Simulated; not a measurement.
**The 1T-SnSe2 monolayer between two gates**

Wanted: Fermi level and gate voltage of the 1T-SnSe2 monolayer as it is charged.

Method: plane-wave DFT, PBE-D3(BJ), built-in PAW.

## (1) The structure

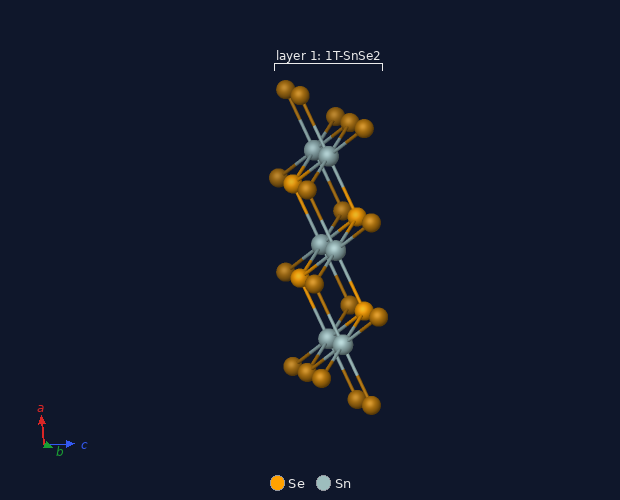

Start, viewed from the side, with the c axis across the page; selenium orange, tin teal. 2×1×1 cells are drawn. Some periodic images of atoms are drawn too.

The cell holds 3 atoms: 2 Se and 1 Sn. Cell: a = 3.870 Å, b = 3.870 Å, c = 35.210 Å, α = 90.0°, β = 90.0°, γ = 120.0°. Vacuum lies along c.

## (2) Relaxing the slab

The starting cell is a guess, so the in-plane lattice and the atoms are relaxed first, with the slab cut off from its images along the normal.

input.yaml reads:

```yaml
crystal:
  lattice:
    - [3.87, 0.0, 0.0]
    - [-1.935, 3.3515183126, 0.0]
    - [0.0, 0.0, 35.2104890424]
  atoms:
    - { symbol: Se, position: [0.6666666667, 0.3333333333, 0.4700303929] }
    - { symbol: Sn, position: [0.0, 0.0, 0.5] }
    - { symbol: Se, position: [0.3333333333, 0.6666666667, 0.5299696071] }
  periodic: [true, true, false]
kpoints:
  mp_grid: { grid: [12, 12, 1] }
hamiltonian:
  xc: pbe
  dispersion: d3bj
scf:
  occupations: { method: fermi_dirac, width: 0.05 }
  convergence: { dr2_threshold: 1.0e-09 }
relax:
  f_tol: 0.004
  max_steps: 90
  cell: {}
output:
  write_potential: true
  write_density: true
  volumetric_format: npy
```

Run with:

```bash
> dft run input.yaml --threads 4 --pin off --max-ram 16384MiB --backend cpu --events-out ev --progress --plain --runs-dir out
```

Numbers of over 12 decimals in the logs are rounded to 6 here.

Log:

```text
Warning: relax.cell: scf.convergence.dr2_threshold = 1e-9 eV is looser than the 2.04549250463e-10 eV advised for a relaxation that steers and ends on the stress (1e-10 eV for each atom of the cell: 3, times the square of relax.cell.stress_2d_tol = 0.05 N/m over 12.1 Å (the atoms' height at the walk's start and 5 Å past either face), 4.129e-2 GPa, over a crystal's default 0.05). What an SCF threshold leaves in a stress goes as its square root, and in the free energy as the threshold itself, and one threshold admits the most on a small cell: [figures from the program's tests cut] Set scf.convergence.dr2_threshold to 2.04549250463e-10 eV or tighter. [rest of the remark cut]
Engine: dft, aarch64-unknown-linux-gnu
Pseudopotentials: kind: paw
Pseudopotential: Se, paw, valence charge 16, recommended cutoff 420 eV (normal), Se.paw
Pseudopotential: Sn, paw, valence charge 14, recommended cutoff 420 eV (normal), Sn.paw
Functional definition: PBE
  parameter kappa = 0.804
  parameter beta = 0.066725
  exchange = pbe_x(kappa = kappa, mu = beta*pi^2/3)
  correlation = pbe_c(beta = beta)
Crystal: 3 atoms, lattice volume = 456.693 Å³
Basis set: ecut = 420 eV, 8985 PW (Γ), exchange–correlation on 54×54×480 points (8 copies of the dense FFT grid, shifted against one another)
Bands: 28, of which v1, the nominal top of the filled ones, is band 23 counted from 1 (22 counted from 0)
Symmetry: 12 space group operations
Space group: P-3m1 (ITA 164), of the structure as read, at distance tolerance 7.7e-5 Å
k-points: 19 of 144
Non-local potential: Se, projectors of the file, l = 0: 2, l = 1: 2, l = 2: 3, l = 3: 1
Non-local potential: Sn, projectors of the file, l = 0: 2, l = 1: 2, l = 2: 2, l = 3: 2
PAW form: soft (Blöchl's): semilocal exchange-correlation on the pseudo side does not see the compensation charge
PAW one-centre angular grid: Se, 590 points (default); XC on 64 Gauss nodes
PAW one-centre angular grid: Sn, 590 points (default); XC on 64 Gauss nodes
Initial density: superposition of atomic densities (neutral atoms: chi_scale 0, normalization atom), corrected by the library's trained network
Initial wavefunctions: pseudopotential atomic-orbital guess
Functional: x = pbe(κ = 0.804, μ = 0.219515), c = pbe(β = 0.066725)
SCF iter   1: F=—  HF=-16961.331992 eV  |F-HF|=—  |Δ(HF+E_count)|=         —  Δρ=1.57e-3  dr2=2.12e-2  ethr=1.77e-3  ⟨swp⟩=16.6  Hψ=4083  notcnv=0
preconditioner: auto → Resta (q_TF=auto, 1.861 Å⁻¹)  ε∞=1.4  [insulator: Δε(μ)=0.684 eV  Ē_g=10.907 eV  σ=0.050 eV  W_gap=1.00  n_scr=20 (ndim 8)  ℏωp=7.0 eV  f_vac=0.827  D(μ)=0.00/eV (n_scr^D=0)  ε∞_Penn≈1.4  vacuum switching on, ρ_ref=8.6e-3 e/Å³]
SCF iter   2: F=—  HF=-16961.325277 eV  |F-HF|=—  |Δ(HF+E_count)|=   6.71e-3  Δρ=4.69e-4  dr2=9.08e-4  ethr=4.61e-5  ⟨swp⟩=4.2  Hψ=1426  notcnv=0  defer=16
SCF iter   3: F=—  HF=-16961.325564 eV  |F-HF|=—  |Δ(HF+E_count)|=   2.87e-4  Δρ=2.20e-4  dr2=1.38e-4  ethr=1.97e-6  ⟨swp⟩=3.4  Hψ=1124  notcnv=0  defer=16
SCF iter   4: F=—  HF=-16961.325731 eV  |F-HF|=—  |Δ(HF+E_count)|=   1.67e-4  Δρ=4.73e-5  dr2=9.55e-6  ethr=3.00e-7  ⟨swp⟩=3.4  Hψ=1031  notcnv=0  defer=16
SCF iter   5: F=—  HF=-16961.325734 eV  |F-HF|=—  |Δ(HF+E_count)|=   2.95e-6  Δρ=9.91e-6  dr2=3.81e-7  ethr=2.08e-8  ⟨swp⟩=3.5  Hψ=1111  notcnv=0  defer=16
SCF iter   6: F=—  HF=-16961.325759 eV  |F-HF|=—  |Δ(HF+E_count)|=   2.51e-5  Δρ=2.67e-6  dr2=2.00e-8  ethr=8.28e-10  ⟨swp⟩=3.1  Hψ=1043  notcnv=0  defer=16
SCF iter   7: F=-16961.325759 eV  HF=-16961.325759 eV  |F-HF|=6.11e-9  |Δ(HF+E_count)|=   4.30e-8  Δρ=3.65e-7  dr2=5.54e-10  ethr=2.17e-12  ⟨swp⟩=11.0  Hψ=4586  notcnv=0
SCF 1 converged in 7 iterations: F = -16961.325759 eV  dr2 = 5.54e-10
  greatest PAW one-centre occupation: 1.000 electrons in one spin orbital (limit 2), on the Se atom at site 2 (counted from 0), in its partial waves of l = 2
relax step   1: F+E_penalty+E_count = -16961.32575913 eV  Δ(F+E_penalty+E_count) = +0.000e0 eV  max|allowed force component| = 5.210e0 eV/Å  Δτ_max = 0.0000 Å  P = +17.963 N/m  Ω = 456.693 Å³  fix = [c, alpha, beta]  reactions: c +0.000 N/m  (7 SCF iters, accepted)
Crystal: 3 atoms, lattice volume = 464.542 Å³
Basis set: ecut = 420 eV, 9189 PW (Γ), exchange–correlation on 54×54×480 points (8 copies of the dense FFT grid, shifted against one another)
Initial density: handed on by an earlier stage of this run
Initial wavefunctions: those handed on with the density
iter 1 solved again at ethr=1.63e-4 eV; its pass at ethr=3.10e-3 eV (dr2=7.48e-2 eV) is discarded
SCF iter   1: F=—  HF=-16963.125519 eV  |F-HF|=—  |Δ(HF+E_count)|=         —  Δρ=3.83e-3  dr2=7.34e-2  ethr=1.63e-4  ⟨swp⟩=2.4  Hψ=4024  notcnv=0
preconditioner: auto → Resta (q_TF=auto, 1.856 Å⁻¹)  ε∞=1.4  [insulator: Δε(μ)=1.163 eV  Ē_g=10.338 eV  σ=0.050 eV  W_gap=1.00  n_scr=20 (ndim 8)  ℏωp=6.9 eV  f_vac=0.820  D(μ)=0.00/eV (n_scr^D=0)  ε∞_Penn≈1.4  vacuum switching on, ρ_ref=7.8e-3 e/Å³]
SCF iter   2: F=—  HF=-16963.107788 eV  |F-HF|=—  |Δ(HF+E_count)|=   1.77e-2  Δρ=1.76e-3  dr2=7.79e-3  ethr=1.60e-4  ⟨swp⟩=3.5  Hψ=900  notcnv=0
SCF iter   3: F=—  HF=-16963.106723 eV  |F-HF|=—  |Δ(HF+E_count)|=   1.06e-3  Δρ=7.72e-4  dr2=1.76e-3  ethr=1.69e-5  ⟨swp⟩=3.8  Hψ=1237  notcnv=0
SCF iter   4: F=—  HF=-16963.106913 eV  |F-HF|=—  |Δ(HF+E_count)|=   1.90e-4  Δρ=1.13e-4  dr2=5.20e-5  ethr=3.83e-6  ⟨swp⟩=3.2  Hψ=971  notcnv=0
SCF iter   5: F=—  HF=-16963.106948 eV  |F-HF|=—  |Δ(HF+E_count)|=   3.51e-5  Δρ=4.06e-5  dr2=6.06e-6  ethr=1.13e-7  ⟨swp⟩=3.2  Hψ=1149  notcnv=0
SCF iter   6: F=—  HF=-16963.106947 eV  |F-HF|=—  |Δ(HF+E_count)|=   1.00e-6  Δρ=7.13e-6  dr2=1.21e-7  ethr=1.32e-8  ⟨swp⟩=3.0  Hψ=1134  notcnv=0
SCF iter   7: F=—  HF=-16963.106969 eV  |F-HF|=—  |Δ(HF+E_count)|=   2.24e-5  Δρ=1.88e-6  dr2=1.86e-8  ethr=2.64e-10  ⟨swp⟩=4.6  Hψ=1457  notcnv=0
SCF iter   8: F=—  HF=-16963.106969 eV  |F-HF|=—  |Δ(HF+E_count)|=   3.81e-9  Δρ=4.78e-7  dr2=1.07e-9  ethr=4.05e-11  ⟨swp⟩=2.2  Hψ=810  notcnv=0
SCF iter   9: F=-16963.106969 eV  HF=-16963.106969 eV  |F-HF|=6.55e-11  |Δ(HF+E_count)|=  7.49e-10  Δρ=9.40e-8  dr2=3.61e-11  ethr=2.17e-12  ⟨swp⟩=12.7  Hψ=3909  notcnv=0
SCF 2 converged in 9 iterations: F = -16963.106969 eV  dr2 = 3.61e-11
relax step   2: F+E_penalty+E_count = -16963.10696929 eV  Δ(F+E_penalty+E_count) = -1.781e0 eV  max|allowed force component| = 3.093e0 eV/Å  Δτ_max = 0.1950 Å  P = +6.887 N/m  Ω = 464.542 Å³  energy of the carried Pulay correction = -5.256e-4 eV  fix = [c, alpha, beta]  reactions: c +0.000 N/m  (9 SCF iters, accepted)
Crystal: 3 atoms, lattice volume = 462.517 Å³
[...]
SCF iter   3: F=—  HF=-16963.948616 eV  |F-HF|=—  |Δ(HF+E_count)|=   9.45e-4  Δρ=4.87e-4  dr2=2.31e-3  ethr=1.84e-5  ⟨swp⟩=4.0  Hψ=1254  notcnv=0
SCF iter   4: F=—  HF=-16963.948259 eV  |F-HF|=—  |Δ(HF+E_count)|=   3.56e-4  Δρ=1.26e-4  dr2=6.40e-5  ethr=5.02e-6  ⟨swp⟩=2.9  Hψ=748  notcnv=0
SCF iter   5: F=—  HF=-16963.948257 eV  |F-HF|=—  |Δ(HF+E_count)|=   2.65e-6  Δρ=4.38e-5  dr2=9.41e-6  ethr=1.39e-7  ⟨swp⟩=3.3  Hψ=1137  notcnv=0
SCF iter   6: F=—  HF=-16963.948258 eV  |F-HF|=—  |Δ(HF+E_count)|=   1.52e-6  Δρ=9.40e-6  dr2=2.45e-7  ethr=2.04e-8  ⟨swp⟩=3.0  Hψ=1048  notcnv=0
SCF iter   7: F=—  HF=-16963.948279 eV  |F-HF|=—  |Δ(HF+E_count)|=   2.10e-5  Δρ=1.59e-6  dr2=1.85e-8  ethr=5.34e-10  ⟨swp⟩=3.6  Hψ=1239  notcnv=0
SCF iter   8: F=—  HF=-16963.948279 eV  |F-HF|=—  |Δ(HF+E_count)|=   1.59e-9  Δρ=4.25e-7  dr2=1.20e-9  ethr=4.01e-11  ⟨swp⟩=3.3  Hψ=893  notcnv=0
SCF iter   9: F=-16963.948279 eV  HF=-16963.948279 eV  |F-HF|=3.27e-11  |Δ(HF+E_count)|=  5.35e-10  Δρ=5.66e-8  dr2=1.67e-11  ethr=2.17e-12  ⟨swp⟩=10.6  Hψ=3446  notcnv=0
SCF 3 converged in 9 iterations: F = -16963.948279 eV  dr2 = 1.67e-11
relax step   3: F+E_penalty+E_count = -16963.94827909 eV  Δ(F+E_penalty+E_count) = -8.413e-1 eV  max|allowed force component| = 1.267e0 eV/Å  Δτ_max = 0.1947 Å  P = +1.131 N/m  Ω = 462.517 Å³  energy of the carried Pulay correction = -3.909e-4 eV  fix = [c, alpha, beta]  reactions: c +0.000 N/m  (9 SCF iters, accepted)
[...]
relax step   4: F+E_penalty+E_count = -16964.10408585 eV  Δ(F+E_penalty+E_count) = -1.558e-1 eV  max|allowed force component| = 4.843e-1 eV/Å  Δτ_max = 0.2000 Å  P = -1.274 N/m  Ω = 453.122 Å³  energy of the carried Pulay correction = +2.422e-4 eV  fix = [c, alpha, beta]  reactions: c -0.000 N/m  (9 SCF iters, accepted)
[...]
relax step   5: F+E_penalty+E_count = -16964.13193398 eV  Δ(F+E_penalty+E_count) = -2.785e-2 eV  max|allowed force component| = 4.293e-2 eV/Å  Δτ_max = 0.0475 Å  P = -0.533 N/m  Ω = 451.640 Å³  energy of the carried Pulay correction = +3.432e-4 eV  fix = [c, alpha, beta]  reactions: c -0.000 N/m  (7 SCF iters, accepted)
[...]
relax step   6: F+E_penalty+E_count = -16964.13417078 eV  Δ(F+E_penalty+E_count) = -2.237e-3 eV  max|allowed force component| = 1.150e-2 eV/Å  Δτ_max = 0.0016 Å  P = -0.193 N/m  Ω = 448.580 Å³  energy of the carried Pulay correction = +5.529e-4 eV  fix = [c, alpha, beta]  reactions: c -0.000 N/m  (6 SCF iters, accepted)
[...]
relax step   7: F+E_penalty+E_count = -16964.13479940 eV  Δ(F+E_penalty+E_count) = -6.286e-4 eV  max|allowed force component| = 5.982e-3 eV/Å  Δτ_max = 0.0038 Å  P = +0.001 N/m  Ω = 446.235 Å³  energy of the carried Pulay correction = +7.146e-4 eV  fix = [c, alpha, beta]  reactions: c +0.000 N/m  (6 SCF iters, accepted)
[...]
relax step   8: F+E_penalty+E_count = -16964.13480927 eV  Δ(F+E_penalty+E_count) = -9.868e-6 eV  max|allowed force component| = 1.489e-4 eV/Å  Δτ_max = 0.0007 Å  P = -0.001 N/m  Ω = 446.156 Å³  energy of the carried Pulay correction = +7.201e-4 eV  fix = [c, alpha, beta]  reactions: c -0.000 N/m  (5 SCF iters, accepted)
Initial wavefunctions: pseudopotential atomic-orbital guess (no wavefunctions were taken with the density)
iter 1 solved again at ethr=1.50e-6 eV; its pass at ethr=3.10e-3 eV (dr2=6.92e-4 eV) is discarded
SCF iter   1: F=—  HF=-16964.134448 eV  |F-HF|=—  |Δ(HF+E_count)|=         —  Δρ=8.99e-6  dr2=8.24e-8  ethr=1.50e-6  ⟨swp⟩=4.4  Hψ=5289  notcnv=0
eigensolver tolerance schedule: the retry pair's looser diagonalisation over-reported the residual by 8396.90 of it (diagonalisation noise at an unbounded share of the residual, at the tolerance the schedule requests for it); recorded, not acted on — ethr = c·dr2/N_el stays at c = 1.0e-1
SCF iter   2: F=—  HF=-16964.134438 eV  |F-HF|=—  |Δ(HF+E_count)|=   9.92e-6  Δρ=5.02e-6  dr2=5.93e-8  ethr=1.79e-10  ⟨swp⟩=5.4  Hψ=1819  notcnv=0
SCF iter   3: F=—  HF=-16964.134438 eV  |F-HF|=—  |Δ(HF+E_count)|=   2.60e-8  Δρ=2.30e-6  dr2=2.09e-8  ethr=1.29e-10  ⟨swp⟩=2.2  Hψ=790  notcnv=0
SCF iter   4: F=—  HF=-16964.134438 eV  |F-HF|=—  |Δ(HF+E_count)|=   6.43e-9  Δρ=7.00e-7  dr2=1.12e-9  ethr=4.54e-11  ⟨swp⟩=2.9  Hψ=742  notcnv=0
SCF iter   5: F=-16964.134438 eV  HF=-16964.134438 eV  |F-HF|=1.82e-11  |Δ(HF+E_count)|=  9.31e-10  Δρ=1.23e-7  dr2=4.12e-11  ethr=2.17e-12  ⟨swp⟩=16.6  Hψ=4211  notcnv=0
SCF 9 converged in 5 iterations: F = -16964.134438 eV  dr2 = 4.12e-11
relax step   9: F+E_penalty+E_count = -16964.13443849 eV  Δ(F+E_penalty+E_count) = +3.708e-4 eV  max|allowed force component| = 3.909e-4 eV/Å  Δτ_max = 0.0000 Å  P = -0.019 N/m  Ω = 446.156 Å³  fix = [c, alpha, beta]  reactions: c -0.000 N/m  stress off target by 1.92e-2 N/m on what of the cell is left free  SCF on the basis re-selected at this cell (its energy is not comparable with the rows above)  (5 SCF iters)
basis re-selected at this cell: Δ(F+E_penalty+E_count) = +3.708e-4 eV, ΔP = -0.019 N/m vs the last step (what re-selecting the basis moved, of the pressure what is left beyond the Pulay correction that the steps carried, after the strain that the cell walked since its last selection, with what the two solves' SCF thresholds leave and, on support functions, any second-order correction that the steps lacked; it is no m [...]
SCF converged after 5 iterations
Free energy (F): -16964.134438 eV
Harris-Foulkes:  -16964.134438 eV  (|F-HF|=1.82e-11)
Internal energy: -16964.134403 eV  (E = F + TS)
E sigma→0 (E₀):  -16964.134421 eV
Entropy (-TS):   -0.000035 eV (-0.012 meV/atom)
Fermi energy:    -5.550778 eV
--- Per-component energies (eV) ---
  E_band       = -1498.945674
  E_kinetic    = 423.823786
  E_local      = -114115.279233  (includes V_loc(G=0)·N_el)
  E_nonlocal   = -1222.406391
  E_hartree    = 56815.207094
  E_xc         = -589.167802
  E_vxc        = -290.403608  (∫ρ·V_xc dr)
  E_paw        = -7963.857359  (= ΣΔE_a)
  E_vpaw       = 74.906780  (= ΣTr[D̂ρ^β])
  E_aug_tail   = -0.001214  (compensation charges beyond the density's cutoff)
  E_ewald      = 49688.303653
  E_disp       = -0.756938  (pairwise vdW)
  E_smearing   = -0.000035  (= −TS)
  E_closure    = 0.000000  (closes the sum)
  Σ components = -16964.134438   (vs F -16964.134438, Δ=0.00e0)
--- Forces (eV/Å), atoms counted from 1 ---
  atom   1  Se     0.00000000    -0.00000000    -0.00039094
  atom   2  Sn    -0.00000000     0.00000000     0.00000000
  atom   3  Se    -0.00000000     0.00000000     0.00039094
  max |Σ_I F_I| component: 9.25e-18 eV/Å
--- 2D stress c σ (N/m, compression-positive) ---
       -0.019161      -0.000000       0.000000
       -0.000000      -0.019161       0.000000
        0.000000       0.000000      -0.000000
  P = ½ c Tr σ = -0.0192 N/m
--- Band table (eV; the first three rows and the last of 19) ---
  k-point 0: bands = [... 19 lower, -6.4231, -6.4231, -6.0366, -6.0366, -4.3683, -2.8431, -1.3368, -1.3368, ... 1 higher]
  k-point 1: bands = [... 19 lower, -7.0457, -6.6554, -6.4054, -5.9738, -3.9856, -2.4008, -1.5090, -1.1755, ... 1 higher]
  k-point 2: bands = [... 19 lower, -7.2304, -7.0808, -6.9459, -5.9774, -3.7241, -2.1026, -1.0258, -0.8002, ... 1 higher]
  k-point 18: bands = [... 19 lower, -9.6070, -9.2415, -6.8508, -6.8508, -4.1804, -0.7583, -0.7583, 0.6143, ... 1 higher]
  the weakly bound empty levels are not read free of the cell's end (no_gap_told)
--- Relaxed structure (8 steps of the walk, 8 accepted, 1 SCFs on fresh bases) ---
  F+E_penalty+E_count = -16964.13443849 eV   max|allowed force component| = 3.909e-4 eV/Å   (the final SCF, on the basis selected at the relaxed cell)
  cell:  # Å, volume = 446.1555 Å³
    - [3.825091, 0, 0]
    - [-1.912546, 3.312626, 0]
    - [0, 0, 35.2104890424]
  atoms:
    - { symbol: Se, position: [0.666667, 0.333333, 0.454550] }
    - { symbol: Sn, position: [0, 0, 0.500000] }
    - { symbol: Se, position: [0.333333, 0.666667, 0.545450] }
```

Elapsed: 34 s, on 4 threads of Arm Neoverse V1, shared host; peak memory 0.85 GiB.

Step by step:

```tsv
step	energy less that of the first step (eV)	largest force component (eV/Å)	volume (Å³)
1	0.0000	5.2102	456.69
2	-1.7812	3.0933	464.54
3	-2.6225	1.2672	462.52
4	-2.7783	0.4843	453.12
5	-2.8062	0.0429	451.64
6	-2.8084	0.0115	448.58
7	-2.8090	0.0060	446.24
8	-2.8090	0.0001	446.16
9*	-2.8087	0.0004	446.16
```

Relaxation steps marked * repeat the geometry before them on a plane-wave basis chosen anew for their cell, so energy and pressure can jump there.

Forces are held to the 12 operations that the run works with; a distortion that breaks them can't arise in this run.

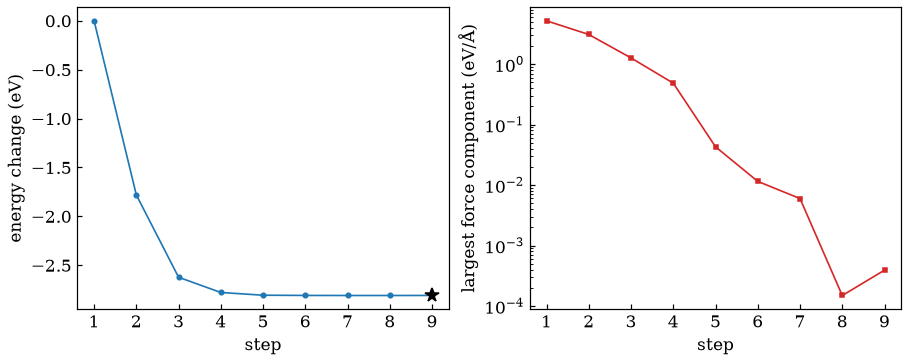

Energy and largest force along the relaxation. Stars mark steps on a basis chosen anew.

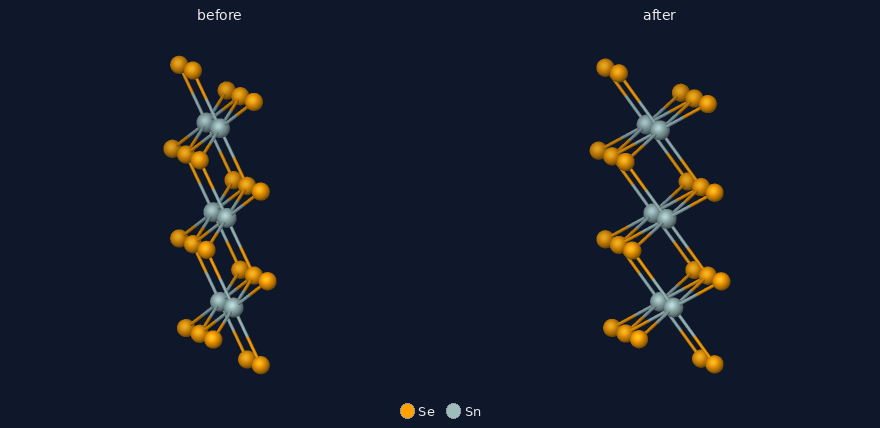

The structure before and after the relaxation, drawn at the same scale.

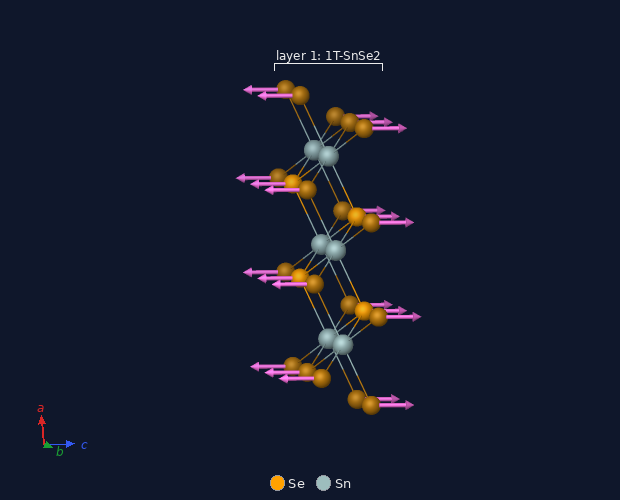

Displacements in the relaxation, exaggerated, measured against the changing cell; the longest in the cell stands for 0.55 Å. 2×1×1 cells are drawn. Some periodic images of atoms are drawn too.

```tsv
cell as run	before	after	change
a (Å)	3.870	3.825	-1.2 %
b (Å)	3.870	3.825	-1.2 %
```

The atoms that moved most (Å, along periodic axes as changes of fractional coordinates times the final cell, across vacuum about the mean position):

```tsv
atom	dx	dy	dz	length
Se1	0.000	0.000	-0.545	0.545
Se3	0.000	0.000	0.545	0.545
```

The relaxed structure:

```xyz
3
Lattice="3.8251 0.0000 0.0000 -1.9125 3.3126 0.0000 0.0000 0.0000 35.2105" Properties=species:S:1:pos:R:3
Se    1.9125    1.1042   16.0049
Sn    0.0000    0.0000   17.6052
Se    0.0000    2.2084   19.2056
```

The lattice constant a goes from 3.870 to 3.825 Å.

[end of part 1 of 3]

[Logs are printed without paths, hosts, clocks, repeated set-up lines and the standing remarks that a program may print on its own settings, such as how far it seeks lower states.]

[Hosts, paths, dates, database ids (printed as entryN), source tags and the programs' standing remarks are cut or masked in the printed files.]

[Maps of the electrostatic potential energy from the program leave out the sawtooth potential of an applied field or a dipole correction, so their vacuum need not be flat; planar profiles and work functions include it.]
